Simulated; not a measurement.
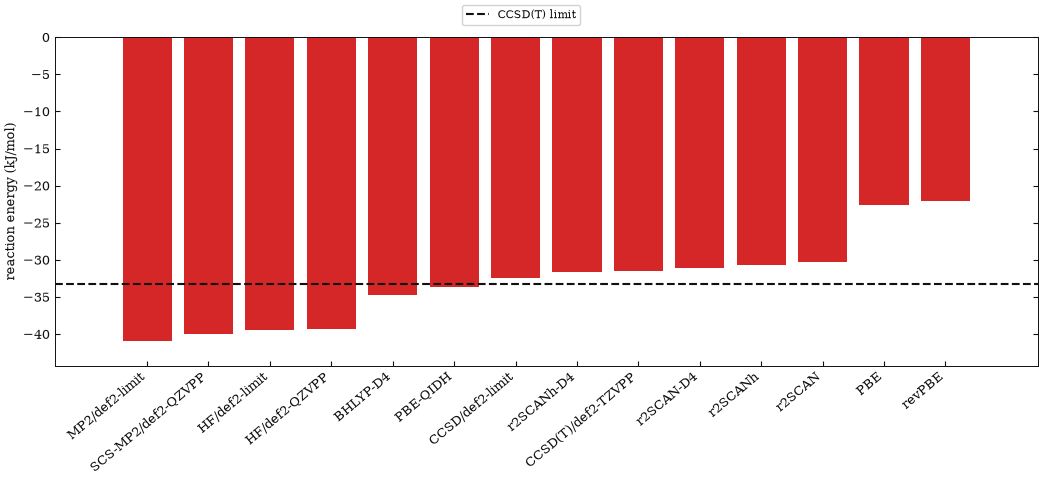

Electronic reaction energy of GeSiH₆ ([SiH3][GeH3]) + C₂H₇BS (CCBS) → C₂H₉BSSi (CCBS[SiH3]) + GeH₄ ([GeH4]) (SMILES in brackets) at several levels (functionals in def2-TZVPP unless a basis is named), isolated molecules at PBE0-D4 triple-zeta geometries, minima by their frequencies, no zero-point or thermal terms. The line is frozen-core CCSD(T) at the basis limit (MP2 extrapolated from triple and quadruple zeta, plus CCSD(T) less MP2 in a smaller set). PBE-QIDH holds a correlation term that converges slowly with the basis, so part of the distance to the limit is basis error. No dispersion term is added to PBE-QIDH, r2SCANh, r2SCAN, PBE and revPBE. The distance of SCS-MP2/def2-QZVPP and CCSD(T)/def2-TZVPP to the limit includes basis error.

**What do zero-point energy and temperature add?**

Zero-point change −1.6 kJ/mol; at 298.15 K and 1 bar the CCSD(T) limit plus thermal terms gives an enthalpy of reaction of −33.8 and a free energy of −29.5 kJ/mol (harmonic PBE0-D4 modes, ideal gas).

**Give the values.**

| level | kJ/mol | less CCSD(T) limit |
| --- | --- | --- |
| MP2/def2-limit | −41.0 | −7.8 |
| SCS-MP2/def2-QZVPP | −40.0 | −6.8 |
| HF/def2-limit | −39.5 | −6.3 |
| HF/def2-QZVPP | −39.4 | −6.2 |
| BHLYP-D4 | −34.7 | −1.5 |
| PBE-QIDH | −33.7 | −0.5 |
| CCSD/def2-limit | −32.5 | 0.7 |
| r2SCANh-D4 | −31.6 | 1.6 |
| CCSD(T)/def2-TZVPP | −31.6 | 1.6 |
| r2SCAN-D4 | −31.0 | 2.2 |
| r2SCANh | −30.7 | 2.5 |
| r2SCAN | −30.2 | 3.0 |
| PBE | −22.7 | 10.5 |
| revPBE | −22.1 | 11.1 |
| CCSD(T) limit | −33.2 | 0.0 |

Known limits of this run: no scalar relativity up to krypton; outer-core shells are correlated without core-valence functions, which makes the correlated values less sure; one conformer of each flexible molecule.
